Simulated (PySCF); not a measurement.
# H₅N₂OSi₂ (SMILES [O][SiH]1N[SiH2]N1) (doublet): what the fields show

```yaml
atoms:
  - { symbol: O, position_ang: [-0.1404, -2.5027, -0.7933] }
  - { symbol: Si, position_ang: [-0.1216, -1.3374, 0.1764] }
  - { symbol: N, position_ang: [-1.1647, 0.0984, -0.1062] }
  - { symbol: Si, position_ang: [0.1235, 1.2495, -0.2388] }
  - { symbol: N, position_ang: [1.1859, -0.0754, 0.0843] }
  - { symbol: H, position_ang: [-0.2424, -1.4155, 1.6407] }
  - { symbol: H, position_ang: [-2.0176, 0.0900, -0.6374] }
  - { symbol: H, position_ang: [0.3413, 1.6949, -1.6073] }
  - { symbol: H, position_ang: [0.0401, 2.2735, 0.7922] }
  - { symbol: H, position_ang: [2.0049, -0.0707, 0.6668] }
```

Geometry: GFN2-xTB.

Method: UKS B3LYP, pcH-1 on H N O Si, non-relativistic, mean-field spin-orbit, GIAO in PySCF 2.14.0, density-fitted response routines.

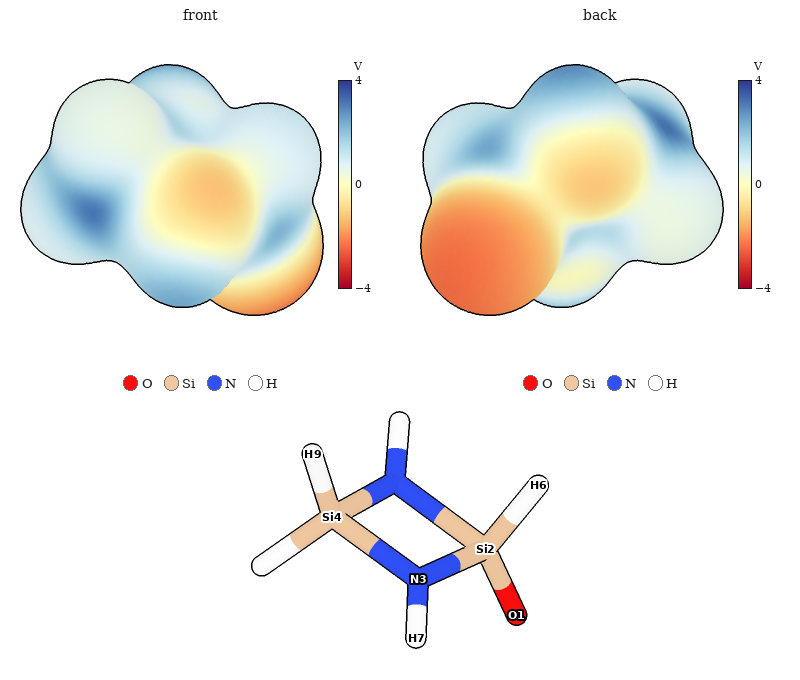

Figure 1. The electrostatic potential painted on the density surface at 0.004 e/bohr³, seen from the front and from behind; red is negative and blue positive. The bare structure is drawn below in the same view.

Which sites attract a positive test charge, and which a negative one?

Answer. A positive charge is drawn to the negative regions and a negative charge to the positive ones. The most negative region (about −2.4 V) lies over O1, the most positive (about +3.1 V) over Si4. O1 is a likely acceptor of a hydrogen bond.

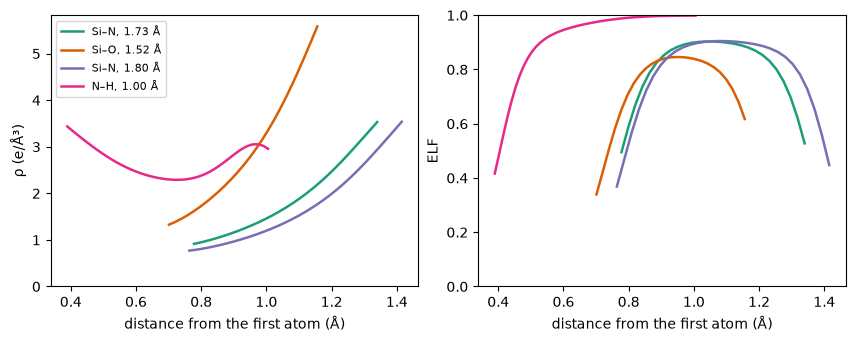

Figure 2. Total electron density and electron localisation function along straight lines between neighbouring atoms. The curves leave out the atomic cores.

What kind of bonding do the profiles show?

Answer. Si–N (1.73 Å): the density is about 1.1 e/Å³ at the midpoint; the ELF peaks at about 0.90 between the atoms (a shared but strongly polarised pair).
Si–O (1.52 Å): the density is about 1.5 e/Å³ at the midpoint; the ELF peaks at about 0.85 between the atoms: a short, strongly polar bond.
Si–N (1.80 Å): ρ at the midpoint is about 0.96 e/Å³; the ELF peaks at about 0.90 between the atoms, as expected for a shared but strongly polarised pair.
N–H (1.00 Å): ρ is about 2.8 e/Å³ halfway; the ELF climbs to about 1 towards the hydrogen, as it does in any bond to H; an ordinary covalent bond to hydrogen.

Time and hardware: the PySCF run behind this (10 atoms in its input) needed 33 s of wall time on one thread of Arm Neoverse V2, with a peak memory of 0.75 GiB. The host was shared with other jobs, which can slow a run.
